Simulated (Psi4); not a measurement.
**F2H2P2 (SMILES FP(F)P) at PBE/6-311+G(d,p)**

What is the vertical electron affinity of F2H2P2 at PBE/6-311+G**? 

The results are computed with Psi4 1.11.

## 1. The molecule

The species is F2H2P2 (6 atoms), typed as a singlet with charge 0. SMILES: `FP(F)P`. Geometry: a GFN2-xTB relaxation, a rough one for these elements and not checked as a minimum.

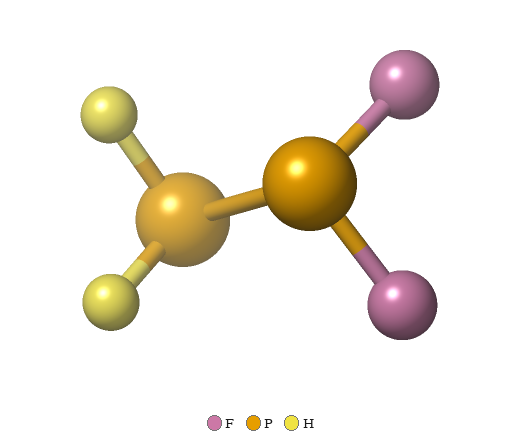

Viewed from a chosen angle; fluorine pink, phosphorus amber, hydrogen yellow.

## 2. The energy at PBE/6-311+G(d,p)

f2h2p2.xyz reads:

```xyz
6
F2H2P2
F      1.613170    -1.191690     0.178290
P      0.208050    -0.642660     0.773410
F     -0.666010    -1.879960     0.193940
P     -0.238210     0.792390    -0.824160
H      0.502620     1.769410    -0.152160
H     -1.419620     1.152510    -0.169320
```

run_ase.py reads:

```python
import numpy as np
from ase.calculators.psi4 import Psi4
from ase.io import read

mol = read('f2h2p2.xyz')
calc = Psi4(atoms=mol, method='pbe', basis='6-311+G**', memory='1600MB', num_threads=1, charge=0, multiplicity=1, label='psi4-calc', reference='rks')
calc.psi4.set_options({'puream': True, 'e_convergence': 1e-09, 'd_convergence': 1e-08, 'scf_type': 'pk', 'dft_radial_points': 99, 'dft_spherical_points': 590})
mol.calc = calc

print(f'energy: {mol.get_potential_energy():.6f} eV')
```

The run is started by

```bash
python run_ase.py
```

psi4-calc.dat:

```text
=> Loading Basis Set <=

    Name: 6-311+G**
    Role: ORBITAL
    Keyword: BASIS

         ---------------------------------------------------------
                                   SCF
                              RKS Reference
                        1 Threads,   1525 MiB Core
         ---------------------------------------------------------

  ==> Geometry <==

    Molecular point group: c1
    Full point group: C1

    Geometry (in Angstrom), charge = 0, multiplicity = 1:

       Center              X                  Y                   Z               Mass
    ------------   -----------------  -----------------  -----------------  -----------------
         F            1.454910031118    -0.693710700867     0.127526341780    18.998403162730
         P            0.049790031118    -0.144680700867     0.722646341780    30.973761998420
         F           -0.824269968882    -1.381980700867     0.143176341780    18.998403162730
         P           -0.396469968882     1.290369299133    -0.874923658220    30.973761998420
         H            0.344360031118     2.267389299133    -0.202923658220     1.007825032230
         H           -1.577879968882     1.650489299133    -0.220083658220     1.007825032230

  Running in c1 symmetry.

[... 124 lines left out ...]
                        Total Energy        Delta E     RMS |[F,P]|
[... 2 lines left out ...]
   @RKS iter   1:  -883.05752611608352   -1.26890e-01   6.41452e-03 DIIS/ADIIS
[... 1 line left out ...]
   @RKS iter   3:  -883.17966642243846   -3.64925e-01   2.52837e-03 DIIS/ADIIS
[... 1 line left out ...]
   @RKS iter   5:  -883.20782790967769   -1.20220e-03   1.91926e-04 DIIS/ADIIS
[... 1 line left out ...]
   @RKS iter   7:  -883.20816209656357   -2.32433e-05   9.16937e-06 DIIS
[... 1 line left out ...]
   @RKS iter   9:  -883.20816272734567   -5.10897e-08   8.55504e-07 DIIS
[... 1 line left out ...]
   @RKS iter  11:  -883.20816273115395   -6.53131e-10   4.19597e-08 DIIS
[... 1 line left out ...]
  Energy and wave function converged.
[... 26 lines left out ...]

    Final Occupation by Irrep:
              A
    DOCC [    25 ]
    NA   [    25 ]
    NB   [    25 ]

  @RKS Final Energy:  -883.20816273116498

   => Energetics <=

    Nuclear Repulsion Energy =            232.9947945308993553
    One-Electron Energy =               -1687.6416308109216970
    Two-Electron Energy =                 639.1396982335920711
    DFT Exchange-Correlation Energy =     -67.7010246847346906
    Empirical Dispersion Energy =           0.0000000000000000
    VV10 Nonlocal Energy =                  0.0000000000000000
    Total Energy =                       -883.2081627311649754

Computation Completed

Properties will be evaluated at   0.000000,   0.000000,   0.000000 [a0]

Properties computed using the SCF density matrix

 Multipole Moments:

 ------------------------------------------------------------------------------------
     Multipole            Electronic (a.u.)      Nuclear  (a.u.)        Total (a.u.)
 ------------------------------------------------------------------------------------

 L = 1.  Multiply by 2.5417464519 to convert [e a0] to [Debye]
 Dipole X            :          1.1548372           -1.4323339           -0.2774966
 Dipole Y            :         -3.6743968            4.5768882            0.9024915
 Dipole Z            :          0.8214259           -0.5118189            0.3096069
 Magnitude           :                                                    0.9936557

 ------------------------------------------------------------------------------------

	total time  =         11 seconds =       0.18 minutes
```

Standard output:

```text
energy: -24033.318256 eV
```

Wall time 13 s (1 thread of Intel Xeon 6975P-C (Granite Rapids), shared host); peak memory 0.7 GiB.

## 3. The doublet anion: energy and forces at UPBE/6-311+G(d,p)

f2h2p2.xyz is that of step 2.

f2h2p2.py reads:

```python
import psi4

psi4.set_memory(1600000000)
psi4.set_num_threads(1)
psi4.set_output_file('run.log', False)

with open('f2h2p2.xyz') as f:
    atoms = ''.join(f.readlines()[2:])
geom = psi4.geometry('-1 2\n' + atoms + 'symmetry c1')

options = {'basis': '6-311+G**', 'reference': 'uks', 'puream': True, 'e_convergence': 1e-09, 'd_convergence': 1e-08, 'scf_type': 'pk', 'dft_radial_points': 99, 'dft_spherical_points': 590, 'maxiter': 200}
psi4.set_options(options)

result, w = psi4.gradient("PBE", return_wfn=True)
psi4.oeprop(w, "QUADRUPOLE", "MAYER_INDICES", "LOWDIN_CHARGES", title="PBE")
print('gradient / Eh bohr^-1')
print(result.np.round(6))
print(f'energy = {w.energy():.10f} Eh')
```

The run is started by

```bash
python f2h2p2.py
```

run.log (excerpt; [...] marks lines left out):

```text
[...]
   @UKS iter   5:  -883.17869735055478   -3.95039e-02   9.06882e-04 DIIS/ADIIS
[...]
   @UKS iter  29:  -883.19011809207586   -1.08685e-10   4.63014e-08 DIIS
[...]
   @S^2 Observed:                7.510581075E-01
[...]
```

Standard output:

```text
gradient / Eh bohr^-1
[[-0.033318  0.01466   0.025214]
 [ 0.015833 -0.030774 -0.062844]
 [ 0.018122  0.039905  0.015386]
 [-0.003294 -0.003859  0.03028 ]
 [-0.008543 -0.015282 -0.005055]
 [ 0.011221 -0.004751 -0.003036]]
energy = -883.1901180921 Eh
```

It took 43 s on 1 thread of Intel Xeon 6975P-C (Granite Rapids), shared host; peak memory 0.69 GiB.

## 4. Summary of results

At PBE/6-311+G**:

```
                                         quantity          value
                     singlet F2H2P2: total energy  -883.20816 Eh
                    singlet F2H2P2: dipole moment         2.53 D
                      singlet F2H2P2: HOMO energy       -6.43 eV
                      singlet F2H2P2: LUMO energy       -2.15 eV
                    singlet F2H2P2: HOMO–LUMO gap        4.28 eV
                      doublet anion: total energy  -883.19012 Eh
doublet anion: HOMO energy (highest over α and β)        2.40 eV
 doublet anion: LUMO energy (lowest over α and β)        2.48 eV
                              doublet anion: ⟨S²⟩          0.751
          doublet anion: largest force on an atom     3.689 eV/Å
vertical electron affinity (to the doublet anion)      -0.491 eV
```

In words: The anion lies 0.49 eV (11.3 kcal/mol) above the neutral: the electron isn't bound at this level, and such a value depends on the basis. The HOMO of this anion lies above zero, so its frontier levels hang on the basis. The HOMO (doublet anion) lies at positive energy, 2.40 eV, as semi-local functionals often give for anions: either the electron is unbound or self-interaction and a compact basis push the level up; values depend on the basis.
